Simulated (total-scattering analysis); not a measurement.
# Liquid Al₂O₃: partial g(r) and coordination numbers

Liquid Al₂O₃ at 2500 K, in a periodic box of 70 atoms; ab initio molecular dynamics, DFT, PBE, plane waves, PAW, Nose-Hoover chain, no spin, fixed volume, run in the unnamed code. The density is 2.85 g/cm³, the mean pressure 3.3 GPa. All curves are averages over 1.5 ps. That is long enough for bond lengths and angles, too short for slow changes of the network. It starts from the last frame of a classical run.

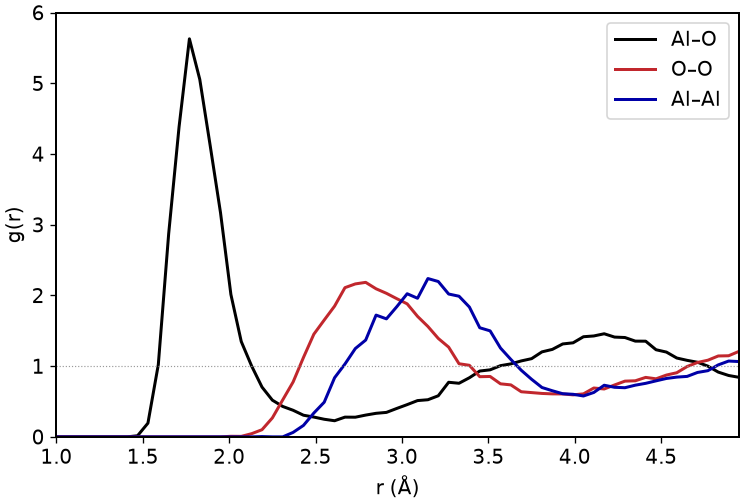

The Al–O curve has its first peak at 1.77 Å and its first minimum at 2.60 Å. Counting up to there gives 4.57 O atoms around each Al. Seen from O there are 3.04 Al: the same bonds, shared out over 1.50 times as many atoms. g(r) doesn't fall to zero there (it stays at 0.26), so the count depends somewhat on where the shell is taken to end. O–O and Al–Al pairs mostly aren't bonded: their first peaks are distances between second neighbours. Where g is still large at the end of a shell, the count depends much on where that end is set.

| pair a–b | first peak (Å) | end of the first shell (Å) | g there | b around a | a around b |
| --- | --- | --- | --- | --- | --- |
| Al–O | 1.77 | 2.60 | 0.26 | 4.57 | 3.04 |
| O–O | 2.80 | 3.94 | 0.60 | 12.26 | 12.26 |
| Al–Al | 3.15 | 4.02 | 0.60 | 8.83 | 8.83 |

Unless a measurement is named, the values are calculated.

Run time: 81 min on 4 threads of Arm Neoverse V1, shared host (unnamed code, dynamics of 1307 steps, PBE, Al2O3, 70 atoms, k-mesh 1×1×1, cutoff 420 eV).
